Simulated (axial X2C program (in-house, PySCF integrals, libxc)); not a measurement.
Relativistic diatomic calculation for DbF⁻

System: DbF⁻, single determinant with M_S = 3/2 and |Λ| = 1.
Method: HF, spin-free X2C-1e, Db dyall-acv3z, F dyall-av3z (cores contracted) (axial X2C program (in-house, PySCF integrals, libxc)).

### The input
```
{"zs": [105, 9], "q": -1, "bas": ["dyall-acv3z", "dyall-av3z"], "levels": ["PBE0", "HF", "r2SCAN"], "cc": true, "r0": 2.13, "thr": -1.0, "nmax": 90, "npts": 10, "nst": 2, "ntry": 6}
```

The line is the task of a batch: nuclear charges, charge, bases, the levels to run, a first guess of the distance and further settings. This report covers HF without spin-orbit coupling. The log is that of the reference distance 1.938 Å.

Hardware: 1 thread of Arm Neoverse V1, 24 GiB of memory available, shared host.

Launched within a batch (the task file carries these settings):
```bash
python <driver script> task.json out
```

### Log
```
spin-free X2C-1e  HF
basis functions 285  fitting functions 1289  grid points 5078
iter        total energy     max residual
   1     -39609.721705332     1.79e+00
   2     -39609.780129084     1.36e-02
   3     -39609.783818080     9.95e-02
   4     -39609.785834700     5.42e-02
   5     -39609.786761026     1.04e-02
   6     -39609.787199119     2.45e-02
   7     -39609.787518659     1.55e-02
   8     -39609.787852587     3.10e-03
   9     -39609.788227897     1.66e-02
  10     -39609.788583869     1.95e-02
  11     -39609.789099596     1.23e-02
  12     -39609.789760458     6.37e-03
  13     -39609.790255207     1.71e-02
  14     -39609.790490347     1.28e-02
  15     -39609.790531275     2.08e-03
  16     -39609.790556396     4.48e-03
  17     -39609.790569477     9.55e-04
  18     -39609.790571148     2.08e-04
  19     -39609.790571754     1.69e-04
  20     -39609.790571844     1.36e-04
  21     -39609.790571879     3.53e-05
  22     -39609.790571885     4.31e-06
  23     -39609.790571886     6.17e-06
  24     -39609.790571886     1.43e-06
converged
one-electron -54038.97168961  Coulomb 14798.34788067  exact exchange -627.20209026  xc functional 0.00000000  nuclear repulsion 258.03532731
correlated 13  virtual 359  natural virtual 90  E(MP2) -0.360452143  MP2 remainder -0.025654968
iter   CCSD correlation   residual
   1     -0.331150259   1.74e-01
   2     -0.342878670   9.58e-02
   3     -0.348669705   6.41e-02
   4     -0.349200969   3.51e-02
   5     -0.350265113   2.42e-02
   6     -0.351002503   1.68e-02
   7     -0.351269681   1.15e-02
   8     -0.351498999   6.61e-03
   9     -0.351433657   3.36e-03
  10     -0.351448476   1.44e-03
  11     -0.351432340   7.04e-04
  12     -0.351427633   3.40e-04
  13     -0.351422249   1.74e-04
  14     -0.351419531   1.05e-04
  15     -0.351417533   6.85e-05
  16     -0.351416221   4.65e-05
  17     -0.351415398   3.30e-05
  18     -0.351414905   2.33e-05
  19     -0.351414402   1.53e-05
  20     -0.351414381   9.82e-06
  21     -0.351414170   5.95e-06
  22     -0.351414145   3.34e-06
  23     -0.351414104   1.86e-06
  24     -0.351414072   1.20e-06
  25     -0.351414055   7.79e-07
(T) -0.01341391778869565  T1 0.1171  D1 0.3661  max T2 0.099
```

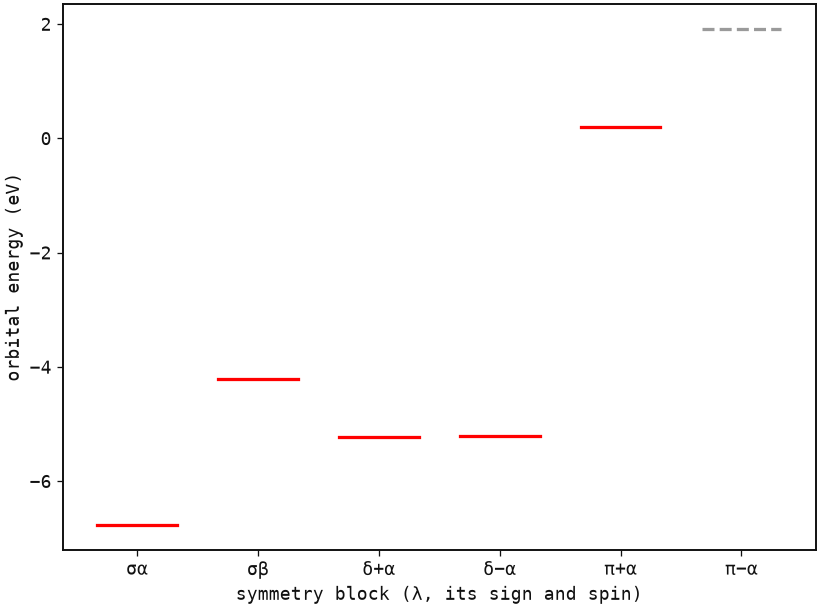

*Orbital energies near the frontier at 1.94 Å, filled (solid) and empty (dashed); a label such as π−α means λ = −1 and α spin.*

The highest filled orbital (π+α; 94 % Db p, 4 % Db d) lies at 0.19 eV, the lowest empty one (π−α; 100 % Db p) at 1.91 eV. A filled level above zero is held only by the finite basis .

### Outcome

| quantity | value |
| --- | --- |
| outcome | not converged in a step after the SCF shown |
| largest ⟨S²⟩ along the curve | 4.10 |
| wall time | 1.7 s |
| peak memory | 0.91 GiB |

### Diagnosis

The SCF whose log is shown converged, but a later step did not. The run therefore gave no full result. Hartree–Fock lacks correlation, so it usually binds too weakly.
